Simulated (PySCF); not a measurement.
**Run report: NiF4, single-point calculation**

The run: single-point calculation of NiF4, multiplicity 3. Method and program: UKS-based PBE0, Ni def2-SVP, F def2-SVP; non-relativistic Hamiltonian; density fitting (PySCF 2.14.0).

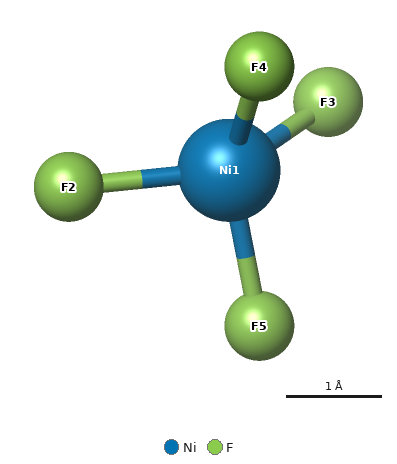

*The input geometry (ball-and-stick view, seen at a tilt; atoms are numbered from 1 in the order of the input). Sticks mark near contacts.*

Bond lengths as drawn: F–Ni 1.72 Å.

**The input**
```python
from pyscf import gto, scf, dft
mol = gto.M(atom='''
Ni     0.000000    -0.000000    -0.000000
F     -0.000000     1.606480    -0.607870
F      0.000000    -1.606480    -0.607870
F      1.606480     0.000000     0.607870
F     -1.606480    -0.000000     0.607870''',
    basis={'Ni': 'def2-SVP', 'F': 'def2-SVP'},
    charge=0, spin=2)
mf = dft.UKS(mol, xc='PBE0')
mf.grids.atom_grid = (50, 194)
aux = {'Ni': 'def2-universal-JKFIT', 'F': 'def2-universal-JKFIT'}
mf = mf.density_fit(auxbasis=aux)
mf.conv_tol = 1e-08
mf.diis_space = 10
mf.max_cycle = 60
mf.init_guess = 'minao'
mf.verbose = 4
mf.kernel()
```

The script is an equivalent of the set-up of the self-consistent field. The run itself was carried out by a driver, which started from the orbitals of the step before it where there was one and computed the further properties.

Hardware: 4 threads of Arm Neoverse V1, 24 GiB of memory available, shared host.

Launch command:
```bash
OMP_NUM_THREADS=4 python axn.py task.json out
```

**The program's output**
```
init E= -1905.48223714786
  beta  nocc = 31  HOMO = 0.26723019966259  LUMO = 0.311307091009385
cycle= 1 E= -1889.64218871036  delta_E= 15.8  |g|= 4.81  |ddm|= 5.93
  alpha nocc = 33  HOMO = -0.583240726734594  LUMO = -0.560184652228862
  beta  nocc = 31  HOMO = -0.728541652307285  LUMO = -0.579484468886664
  HOMO = -0.583240726735  LUMO = -0.579484468887  gap/eV = 0.10221
cycle= 2 E= -1869.36164409624  delta_E= 20.3  |g|= 8.01  |ddm|= 10.4
  alpha nocc = 33  HOMO = -0.784364727873052  LUMO = -0.747387712293296
  beta  nocc = 31  HOMO = -0.76465175435225  LUMO = -0.753838707922672
  HOMO = -0.764651754352  LUMO = -0.753838707923  gap/eV = 0.29424
cycle= 3 E= -1900.43301659656  delta_E= -31.1  |g|= 3.31  |ddm|= 8.91
  alpha nocc = 33  HOMO = -0.414422665896526  LUMO = -0.327755626177836
  beta  nocc = 31  HOMO = -0.388742104074969  LUMO = -0.376963975253366
  HOMO = -0.388742104075  LUMO = -0.376963975253  gap/eV = 0.32050
cycle= 4 E= -1906.29127860268  delta_E= -5.86  |g|= 0.763  |ddm|= 2.82
  alpha nocc = 33  HOMO = -0.38993041902248  LUMO = -0.18407706740085
  beta  nocc = 31  HOMO = -0.367992786131913  LUMO = -0.213821660227389
  HOMO = -0.367992786132  LUMO = -0.213821660227  gap/eV = 4.19521
cycle= 5 E= -1906.28655454608  delta_E= 0.00472  |g|= 0.713  |ddm|= 0.236
  alpha nocc = 33  HOMO = -0.396138969709984  LUMO = -0.190926627219904
  beta  nocc = 31  HOMO = -0.37456040731673  LUMO = -0.220105701591342
  HOMO = -0.374560407317  LUMO = -0.220105701591  gap/eV = 4.20293
cycle= 6 E= -1906.31344800161  delta_E= -0.0269  |g|= 0.652  |ddm|= 0.0321
  alpha nocc = 33  HOMO = -0.460086604136538  LUMO = -0.283087576650161
  beta  nocc = 31  HOMO = -0.445887519995551  LUMO = -0.309924414485718
  HOMO = -0.445887519996  LUMO = -0.309924414486  gap/eV = 3.69974
cycle= 7 E= -1906.41786226066  delta_E= -0.104  |g|= 0.336  |ddm|= 0.467
  alpha nocc = 33  HOMO = -0.449189052813201  LUMO = -0.255559195680504
  beta  nocc = 31  HOMO = -0.433700846989163  LUMO = -0.282280130641006
  HOMO = -0.433700846989  LUMO = -0.282280130641  gap/eV = 4.12037
cycle= 8 E= -1906.44967080841  delta_E= -0.0318  |g|= 0.075  |ddm|= 0.117
  alpha nocc = 33  HOMO = -0.444802511015126  LUMO = -0.246329476756173
  beta  nocc = 31  HOMO = -0.429322961473054  LUMO = -0.273774470967111
  HOMO = -0.429322961473  LUMO = -0.273774470967  gap/eV = 4.23269
cycle= 9 E= -1906.45122968375  delta_E= -0.00156  |g|= 0.0253  |ddm|= 0.0294
  alpha nocc = 33  HOMO = -0.444221823699977  LUMO = -0.243014388383068
  beta  nocc = 31  HOMO = -0.428687107287738  LUMO = -0.271222958180903
  HOMO = -0.428687107288  LUMO = -0.271222958181  gap/eV = 4.28482
cycle= 10 E= -1906.45142720549  delta_E= -0.000198  |g|= 0.00752  |ddm|= 0.0182
  alpha nocc = 33  HOMO = -0.444255290641923  LUMO = -0.2427294561931
  beta  nocc = 31  HOMO = -0.428886339733404  LUMO = -0.271359523026496
  HOMO = -0.428886339733  LUMO = -0.271359523026  gap/eV = 4.28652
cycle= 11 E= -1906.4514492114  delta_E= -2.2e-05  |g|= 0.00227  |ddm|= 0.00682
  alpha nocc = 33  HOMO = -0.444277958600892  LUMO = -0.242670175068096
  beta  nocc = 31  HOMO = -0.428984337750692  LUMO = -0.271497701772847
  HOMO = -0.428984337751  LUMO = -0.271497701773  gap/eV = 4.28543
cycle= 12 E= -1906.45145165249  delta_E= -2.44e-06  |g|= 0.000348  |ddm|= 0.00232
  alpha nocc = 33  HOMO = -0.444247460461384  LUMO = -0.242567106785978
  beta  nocc = 31  HOMO = -0.428990060631668  LUMO = -0.271507037841592
  HOMO = -0.428990060632  LUMO = -0.271507037842  gap/eV = 4.28533
cycle= 13 E= -1906.45145206939  delta_E= -4.17e-07  |g|= 0.000228  |ddm|= 0.00141
  alpha nocc = 33  HOMO = -0.444217924533854  LUMO = -0.242478144549079
  beta  nocc = 31  HOMO = -0.428999743592664  LUMO = -0.271512772659097
  HOMO = -0.428999743593  LUMO = -0.271512772659  gap/eV = 4.28544
cycle= 14 E= -1906.45145224534  delta_E= -1.76e-07  |g|= 0.000142  |ddm|= 0.00147
  alpha nocc = 33  HOMO = -0.444216570300321  LUMO = -0.242486050460005
  beta  nocc = 31  HOMO = -0.42900815886608  LUMO = -0.271519463651773
  HOMO = -0.429008158866  LUMO = -0.271519463652  gap/eV = 4.28549
cycle= 15 E= -1906.45145225554  delta_E= -1.02e-08  |g|= 5.14e-05  |ddm|= 0.000236
  alpha nocc = 33  HOMO = -0.444216278226244  LUMO = -0.242487763359804
  beta  nocc = 31  HOMO = -0.429009565644148  LUMO = -0.27152011129484
  HOMO = -0.429009565644  LUMO = -0.271520111295  gap/eV = 4.28551
cycle= 16 E= -1906.45145225674  delta_E= -1.2e-09  |g|= 1.61e-05  |ddm|= 5.46e-05
  alpha nocc = 33  HOMO = -0.444215511105347  LUMO = -0.242483564120241
  beta  nocc = 31  HOMO = -0.429009818825435  LUMO = -0.271514427885367
  HOMO = -0.429009818825  LUMO = -0.271514427885  gap/eV = 4.28567
```

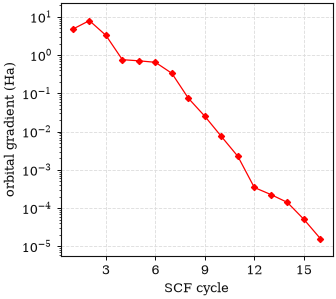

*Convergence of the self-consistent field: orbital gradient against the SCF cycle.*

The residual falls almost steadily, with no more than small rises.

```
Extra cycle  E= -1906.45145225546  delta_E= 1.28e-09  |g|= 6.86e-05  |ddm|= 4.87e-05
converged SCF energy = -1906.45145225546  <S^2> = 2.0292569  2S+1 = 3.0194416
```

**Key numbers**

| quantity | value |
| --- | --- |
| outcome | converged |
| SCF energy | −1906.451452 hartree |
| wall time | 14 s (CPU time 43 s) |
| peak memory | 0.52 GiB |
